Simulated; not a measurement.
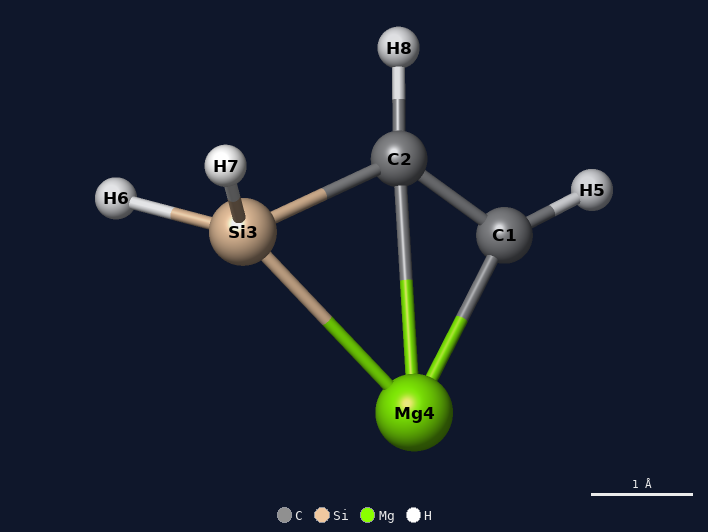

Atoms carry their numbers in the input. Computed geometry: PBE-D4/def2-SVP optimisation. No frequency run is at hand to confirm it as a minimum.

Give these bond angles: C1–C2–Si3, C1–C2–H8, C1–Mg4–C2, C1–Mg4–Si3, C2–C1–Mg4, C2–C1–H5, C2–Si3–Mg4, C2–Si3–H6, Si3–C2–Mg4, Mg4–C1–H5, Mg4–C2–H8, H6–Si3–H7.

```csv
angle,degrees
C1–C2–Si3,123.6
C1–C2–H8,120.7
C1–Mg4–C2,32.3
C1–Mg4–Si3,77.1
C2–C1–Mg4,91.8
C2–C1–H5,121.4
C2–Si3–Mg4,67.5
C2–Si3–H6,110.3
Si3–C2–Mg4,67.7
Mg4–C1–H5,146.8
Mg4–C2–H8,176.5
H6–Si3–H7,105.5
```

Time and hardware: the run behind this (8 atoms in its input) needed 23 s (wall time) on 2 threads of Intel Xeon Platinum 8175M. The host was shared, and the program was a development build.
